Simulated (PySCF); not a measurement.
# H3PTm (Tm(PH3)3+): the cost of one run

Computed with PySCF 2.14.0. Level: PBE0, Tm lcecp-1-SVP with ECP58, P def2-SVP, H def2-SVP; scalar-relativistic core potentials, no spin–orbit coupling.

1 further run of the same task is left out (for a known fault of the program).

**1. The starting structure**

5 atoms, charge 3, spin multiplicity 1.

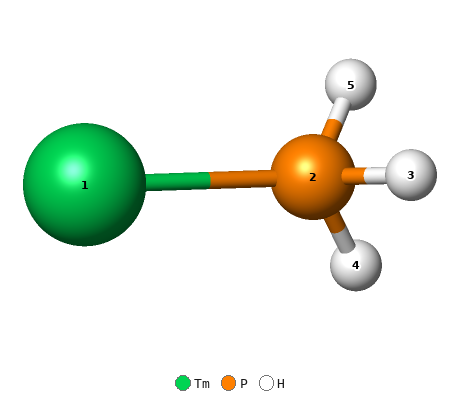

Start geometry, drawn with thulium green, phosphorus orange, hydrogen white; atoms are numbered from 1 in the order of the file.

Geometry (Å):

```xyz
5

Tm    0.00000    0.00000    0.00000
P     0.00000    0.00000    2.85000
H     1.21000    0.00000    3.59320
H    -0.60500    1.04790    3.59320
H    -0.60500   -1.04790    3.59320
```

Formal oxidation states: Tm +3. Each metal's 12 4f electrons lie in its core potential, so multiplicities, spins and levels count the valence alone.

**2. SCF at the start, singlet**

run.py (the lines that set the calculation) reads:

```python
mol = gto.M(atom='''
Tm     0.00000     0.00000     0.00000
P      0.00000     0.00000     2.85000
H      1.21000     0.00000     3.59320
H     -0.60500     1.04790     3.59320
H     -0.60500    -1.04790     3.59320''',
    basis={'Tm': 'lcecp-1-SVP', 'P': 'def2-SVP', 'H': 'def2-SVP'},
    ecp={'Tm': 'lcecp-1-SVP'},
    charge=3, spin=0)
mf = dft.RKS(mol, xc='PBE0')
mf.grids.atom_grid = (50, 194)  # f atoms: unpruned, at least (60, 302)
mf = mf.density_fit()  # fitting sets: Tm AutoAux, P def2-universal-JKFIT, H def2-universal-JKFIT
mf.conv_tol = 1e-08; mf.max_cycle = 55
mf.kernel(dm0)  # dm0: free metal ions and neutral atoms
```

Run with:

```console
$ OMP_NUM_THREADS=2 python run.py
```

**Question.** How long does this run take on 2 threads of Arm Neoverse V1, shared host, and how much memory does it need?

About 2.6 s, with a peak of 0.37 GiB.
